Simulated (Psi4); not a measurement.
Run report: CF, property calculation

System: CF, multiplicity 2.
Method: B3LYP/def2-SVP, UKS (Psi4 1.11).

The geometry comes from this level: PBE0-D4/def2-TZVP.

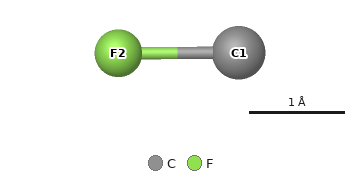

**Figure 1.** The structure as given in the input (ball-and-stick view, seen on its broad side; atoms are numbered from 1 in the order of the input). Bond lengths as drawn: C–F 1.27 Å.

Input file (cf.py):
```python
import psi4

psi4.set_memory(1600000000)
psi4.set_num_threads(1)
psi4.core.set_output_file('output.dat', False)

geom = psi4.geometry("""
0 2
C      0.000000     0.000000     0.003080
F      0.000000     0.000000     1.271320
symmetry c1
""")

psi4.set_options({
    'basis': 'def2-SVP',
    'reference': 'uks',
    'puream': True,
    'scf_type': 'pk',
    'dft_radial_points': 99,
    'dft_spherical_points': 590,
    'maxiter': 100,
})

E, wfn = psi4.energy('b3lyp', return_wfn=True)
psi4.oeprop(wfn, 'DIPOLE', 'QUADRUPOLE', 'MULLIKEN_CHARGES', 'LOWDIN_CHARGES')
print(f'total energy {E:.8f} hartree = {E * 27.211386:.5f} eV')
for k, v in sorted(psi4.core.scalar_variables().items()):
    print(f'{k:45s} {v:18.10f}')
```

Launch command:
```bash
python cf.py
```

Log:
```
=> Loading Basis Set <=

    Name: DEF2-SVP
    Role: ORBITAL
    Keyword: BASIS

         ---------------------------------------------------------
                                   SCF
                              UKS Reference
                        1 Threads,   1525 MiB Core
         ---------------------------------------------------------

  ==> Geometry <==

    Molecular point group: c1
    Full point group: C_inf_v

    Geometry (in Angstrom), charge = 0, multiplicity = 2:

       Center              X                  Y                   Z               Mass
    ------------   -----------------  -----------------  -----------------  -----------------
         C            0.000000000000     0.000000000000    -0.777283097475    12.000000000000
         F            0.000000000000     0.000000000000     0.490956902525    18.998403162730

  Running in c1 symmetry.

  Rotational constants: A = ************  B =      1.42506  C =      1.42506 [cm^-1]
  Rotational constants: A = ************  B =  42722.36468  C =  42722.36468 [MHz]
  Nuclear repulsion =   22.531673323803066

  Charge       = 0
  Multiplicity = 2
  Electrons    = 15
  Nalpha       = 8
  Nbeta        = 7

  ==> Algorithm <==

  SCF Algorithm Type is PK.
  DIIS enabled.
  MOM disabled.
  Fractional occupation disabled.
  Guess Type is SAD.
  Energy threshold   = 1.00e-06
  Density threshold  = 1.00e-06
  Integral threshold = 1.00e-12

  ==> Primary Basis <==

  Basis Set: DEF2-SVP
    Blend: DEF2-SVP
    Number of shells: 12
    Number of basis functions: 28
    Number of Cartesian functions: 30
    Spherical Harmonics?: true
    Max angular momentum: 2

  ==> DFT Potential <==

   => LibXC <=

    Version 7.1.2

   => Composite Functional: B3LYP <=

    B3LYP Hyb-GGA Exchange-Correlation Functional

    Deriv               =              1
    GGA                 =           TRUE
    Meta                =          FALSE

    Exchange Hybrid     =           TRUE
    MP2 Hybrid          =          FALSE

   => Exchange Functionals <=

    0.0800   Slater exchange
    0.7200         Becke 88

   => Exact (HF) Exchange <=

    0.2000               HF

   => Correlation Functionals <=

    0.1900   Vosko, Wilk & Nusair (VWN5_RPA)
    0.8100   Lee, Yang & Parr

   => LibXC Density Thresholds  <==

    XC_HYB_GGA_XC_B3LYP:  1.00E-15

   => Molecular Quadrature <=

    Radial Scheme          =       TREUTLER
    Pruning Scheme         =           NONE
    Nuclear Scheme         =       TREUTLER

    Blocking Scheme        =         OCTREE
    BS radius alpha        =              1
    Pruning alpha          =              1
    Radial Points          =             99
    Spherical Points       =            590
    Total Points           =         111592
    Total Blocks           =            908
    Max Points             =            256
    Max Functions          =             28
    Weights Tolerance      =       1.00E-15

  ==> Integral Setup <==

  Using in-core PK algorithm.
   Calculation information:
      Number of atoms:                   2
      Number of AO shells:              12
      Number of primitives:             24
      Number of atomic orbitals:        30
      Number of basis functions:        28

      Integral cutoff                 1.00e-12
      Number of threads:                 1

  Performing in-core PK
  Using 165242 doubles for integral storage.
  We computed 3080 shell quartets total.
  Whereas there are 3081 unique shell quartets.

  ==> DiskJK: Disk-Based J/K Matrices <==

    J tasked:                  Yes
    K tasked:                  Yes
    wK tasked:                  No
    Memory [MiB]:             1057
    Schwarz Cutoff:          1E-12

  Cached 100.0% of DFT collocation blocks in 0.084 [GiB].

  Minimum eigenvalue in the overlap matrix is 3.9860786595E-02.
  Reciprocal condition number of the overlap matrix is 1.3105445899E-02.
    Using symmetric orthogonalization.

  ==> Pre-Iterations <==

  SCF Guess: Superposition of Atomic Densities via on-the-fly atomic UHF (no occupation information).

   -------------------------
    Irrep   Nso     Nmo
   -------------------------
     A         28      28
   -------------------------
    Total      28      28
   -------------------------

  ==> Iterations <==

                        Total Energy        Delta E     RMS |[F,P]|

   @UKS iter SAD:  -137.33295932233173   -1.37333e+02   0.00000e+00
   @UKS iter   1:  -137.65723649391637   -3.24277e-01   5.66554e-03 DIIS/ADIIS
   @UKS iter   2:  -137.66861172977883   -1.13752e-02   2.66951e-03 DIIS/ADIIS
   @UKS iter   3:  -137.67176515416736   -3.15342e-03   1.21046e-03 DIIS/ADIIS
   @UKS iter   4:  -137.67215298803563   -3.87834e-04   5.20683e-04 DIIS/ADIIS
   @UKS iter   5:  -137.67222570657381   -7.27185e-05   7.20463e-05 DIIS
   @UKS iter   6:  -137.67222797992605   -2.27335e-06   9.89241e-06 DIIS
   @UKS iter   7:  -137.67222809214078   -1.12215e-07   2.50299e-06 DIIS
   @UKS iter   8:  -137.67222809890808   -6.76729e-09   4.66840e-07 DIIS
  Energy and wave function converged.

  ==> Post-Iterations <==

   Electrons on quadrature grid:
      Nalpha   =    8.0000000271 ; deviation = 2.710e-08
      Nbeta    =    7.0000000285 ; deviation = 2.853e-08
      Ntotal   =   15.0000000556 ; deviation = 5.563e-08

   @Spin Contamination Metric:   2.744439316E-03
   @S^2 Expected:                7.500000000E-01
   @S^2 Observed:                7.527444393E-01
   @S   Expected:                5.000000000E-01
   @S   Observed:                5.000000000E-01

    Orbital Energies [Eh]
    ---------------------

    Alpha Occupied:

       1A    -24.793846     2A    -10.323089     3A     -1.313591
       4A     -0.691826     5A     -0.556960     6A     -0.545025
       7A     -0.408378     8A     -0.213011

    Alpha Virtual:

       9A     -0.104748    10A      0.161315    11A      0.352793
      12A      0.439655    13A      0.461707    14A      0.516980
      15A      1.057321    16A      1.125683    17A      1.127015
      18A      1.576973    19A      1.607968    20A      1.617174
      21A      1.661943    22A      1.670414    23A      2.103711
      24A      2.980239    25A      2.980558    26A      3.304717
      27A      3.305157    28A      3.803850

    Beta Occupied:

       1A    -24.789380     2A    -10.307822     3A     -1.303498
       4A     -0.673698     5A     -0.541467     6A     -0.522093
       7A     -0.371377

    Beta Virtual:

       8A     -0.087596     9A     -0.042896    10A      0.174241
      11A      0.377319    12A      0.471737    13A      0.504562
      14A      0.527777    15A      1.061256    16A      1.128421
      17A      1.143550    18A      1.580102    19A      1.675389
      20A      1.680894    21A      1.681650    22A      1.711347
      23A      2.128383    24A      2.990692    25A      2.990698
      26A      3.306963    27A      3.326054    28A      3.811042

    Final Occupation by Irrep:
              A
    DOCC [     7 ]
    SOCC [     1 ]
    NA   [     8 ]
    NB   [     7 ]

  @UKS Final Energy:  -137.67222809890808

   => Energetics <=

    Nuclear Repulsion Energy =             22.5316733238030658
    One-Electron Energy =                -233.9200103188512117
    Two-Electron Energy =                  86.4283752680088213
    DFT Exchange-Correlation Energy =     -12.7122663718687630
    Empirical Dispersion Energy =           0.0000000000000000
    VV10 Nonlocal Energy =                  0.0000000000000000
    Total Energy =                       -137.6722280989080787

  UHF NO Occupations:
  HONO-2 :    6  A 1.9997826
  HONO-1 :    7  A 1.9989565
  HONO-0 :    8  A 1.0000000
  LUNO+0 :    9  A 0.0010435
  LUNO+1 :   10  A 0.0002174
  LUNO+2 :   11  A 0.0000925
  LUNO+3 :   12  A 0.0000133

Computation Completed

Properties will be evaluated at   0.000000,   0.000000,   0.000000 [a0]

Properties computed using the SCF density matrix

 Multipole Moments:

 ------------------------------------------------------------------------------------
     Multipole            Electronic (a.u.)      Nuclear  (a.u.)        Total (a.u.)
 ------------------------------------------------------------------------------------

 L = 1.  Multiply by 2.5417464519 to convert [e a0] to [Debye]
 Dipole X            :         -0.0000000            0.0000000           -0.0000000
 Dipole Y            :          0.0000000            0.0000000            0.0000000
 Dipole Z            :          0.8070449           -0.4631463            0.3438986
 Magnitude           :                                                    0.3438986

 ------------------------------------------------------------------------------------

	total time  =          3 seconds =       0.05 minutes

Properties will be evaluated at   0.000000,   0.000000,   0.000000 [a0]
OEProp: No title given, name of density matrix used for the following properties is 'SCF alpha density'

 Multipole Moments:

 ------------------------------------------------------------------------------------
     Multipole            Electronic (a.u.)      Nuclear  (a.u.)        Total (a.u.)
 ------------------------------------------------------------------------------------

 L = 1.  Multiply by 2.5417464519 to convert [e a0] to [Debye]
 Dipole X            :         -0.0000000            0.0000000           -0.0000000
 Dipole Y            :          0.0000000            0.0000000            0.0000000
 Dipole Z            :          0.8070449           -0.4631463            0.3438986
 Magnitude           :                                                    0.3438986

 L = 2.  Multiply by 1.3450342976 to convert [e a0^2] to [Debye ang]
 Quadrupole XX       :         -7.0407013            0.0000000           -7.0407013
 Quadrupole XY       :          0.1154405            0.0000000            0.1154405
 Quadrupole XZ       :         -0.0000000            0.0000000           -0.0000000
 Quadrupole YY       :         -8.2488153            0.0000000           -8.2488153
 Quadrupole YZ       :         -0.0000000            0.0000000           -0.0000000
 Quadrupole ZZ       :        -29.8006998           20.6920431           -9.1086567
 Traceless XX        :          7.9893709           -6.8973477            1.0920232
 Traceless YY        :          6.7812568           -6.8973477           -0.1160909
 Traceless ZZ        :        -14.7706277           13.7946954           -0.9759323

 ------------------------------------------------------------------------------------
  Mulliken Charges: (a.u.)
   Center  Symbol    Alpha    Beta     Spin     Total
       1     C     3.44744  2.51355  0.93388  0.03901
       2     F     4.55256  4.48645  0.06612 -0.03901

   Total alpha =  8.00000, Total beta =  7.00000, Total charge =  0.00000

  Lowdin Charges: (a.u.)
   Center  Symbol    Alpha    Beta     Spin     Total
       1     C     3.48438  2.58704  0.89734 -0.07141
       2     F     4.51562  4.41296  0.10266  0.07141

  Total alpha =  8.00000, Total beta =  7.00000, Total charge =  0.00000
```

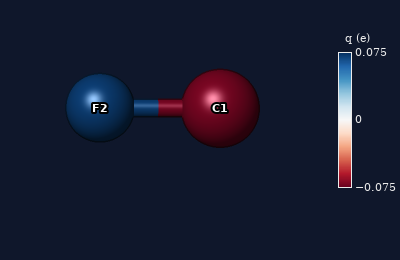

**Figure 2.** Löwdin charges, as the colour of each atom (ball-and-stick view, seen on its broad side; atoms are numbered from 1 in the order of the input). By element: C −0.07 and F +0.07 e.

Summary:

- outcome: converged
- total energy: −137.672228 hartree
- basis functions: 28
- ⟨S²⟩: 0.753
- dipole moment: 0.87 D
- hardware: 1 thread of Intel Xeon @ 2.70GHz, 189 GiB of memory available, shared host
- wall time: 5.7 s
- peak memory: 0.29 GiB
